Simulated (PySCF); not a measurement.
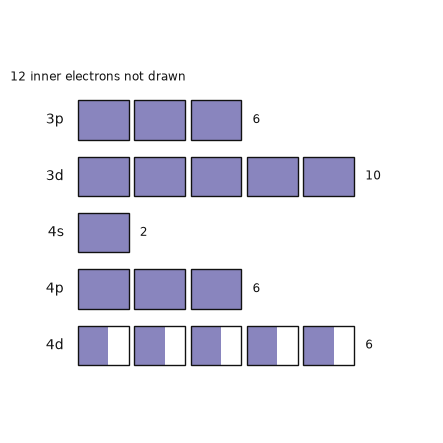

Fig. 1: The outer shells of the nominal configuration: a box for each of the 2l + 1 orbitals, shaded by the share of the shell that is filled, with the electron count at the right.

**Atomic calculation for Rh³⁺**

Rh³⁺, configuration 1s2 2s2 2p6 3s2 3p6 3d10 4s2 4p6 4d6, multiplicity 5. Computed at this level: unrestricted PBE0, x2c-QZVPPall, spin-free X2C-1e, Gaussian nucleus (PySCF).

The input:
```python
from pyscf import gto, scf, dft, mp, cc
import basis_set_exchange as bse
mol = gto.M(atom="Rh 0 0 0", charge=3, spin=4, symmetry="D2h",
            basis=gto.basis.parse(bse.get_basis("x2c-QZVPPall", elements=["Rh"], fmt="nwchem")),
            nucmod="G")
mf = dft.UKS(mol, xc="PBE0").sfx2c1e()
mf.irrep_nelec = {'Ag': (8, 6), 'B1g': (2, 2), 'B2g': (2, 1), 'B3g': (2, 1), 'B1u': (3, 3), 'B2u': (3, 3), 'B3u': (3, 3)}
mf.kernel()
```

The script is an equivalent of what the driver set up; the driver started from orbitals of its own, so the log can be shorter than this script's would be, and it computed the properties (radii, ⟨L²⟩, response) afterwards. It held the occupations shell by shell, which the script's counts by irreducible representation don't always enforce.

Output (extracts):
```
damping factor = 0
level_shift factor = 0
DIIS = <class 'pyscf.scf.diis.CDIIS'>
diis_start_cycle = 1
diis_space = 10
diis_damp = 0
SCF conv_tol = 1e-09
SCF conv_tol_grad = None
number electrons alpha = 23  beta = 19
XC functionals = PBE0
    C. Adamo and V. Barone.,  J. Chem. Phys. 110, 6158 (1999)
    M. Ernzerhof and G. E. Scuseria.,  J. Chem. Phys. 110, 5029 (1999)
cycle= 1 E= -4781.25158280764  delta_E= -0.0138  |g|= 0.0293  |ddm|= 0.131
cycle= 2 E= -4781.25167953001  delta_E= -9.67e-05  |g|= 0.00582  |ddm|= 0.0103
cycle= 3 E= -4781.25168432097  delta_E= -4.79e-06  |g|= 0.00185  |ddm|= 0.00356
cycle= 4 E= -4781.25168480161  delta_E= -4.81e-07  |g|= 0.000635  |ddm|= 0.00112
cycle= 5 E= -4781.25168484505  delta_E= -4.34e-08  |g|= 3.22e-05  |ddm|= 0.000277
cycle= 6 E= -4781.25168484549  delta_E= -4.39e-10  |g|= 4.36e-06  |ddm|= 3.98e-05
converged SCF energy = -4781.25168484549  <S^2> = 6.0010089  2S+1 = 5.0004035
```

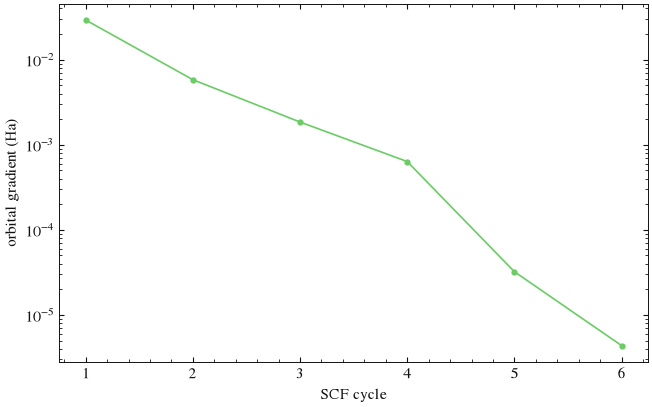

Fig. 2: Convergence: orbital gradient against the SCF cycle. The residual falls at every step. It goes from 0.029 to 4.4×10⁻⁶ in 6 steps.

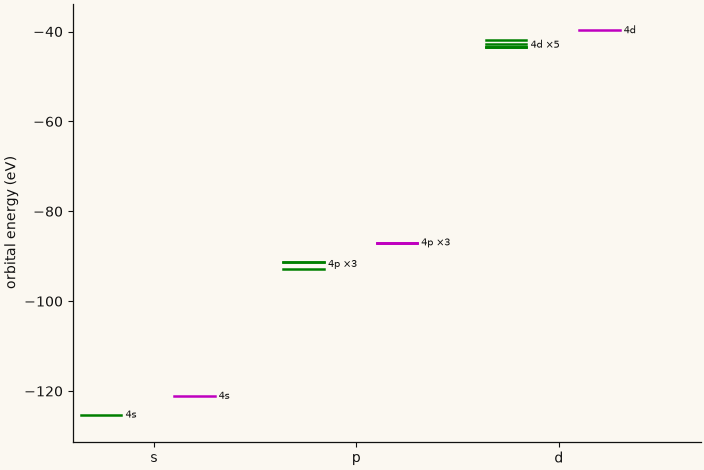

Fig. 3: Orbital energies of the mean field, from the top down to −125.3 eV, by angular momentum, α spin at the left of each column and β at the right; ×n counts the orbitals under one label. The highest filled orbital is 4d β at −39.8 eV, the lowest empty one d β at −35.5 eV.

Key numbers:

```
      quantity                      value
       outcome                  converged
  total energy         −4781.2517 hartree
          ⟨S²⟩                      6.001
          ⟨L²⟩                       6.01
SCF iterations                          6
      hardware  1 CPU thread, shared host
      CPU time    5.3 s (integrals apart)
```
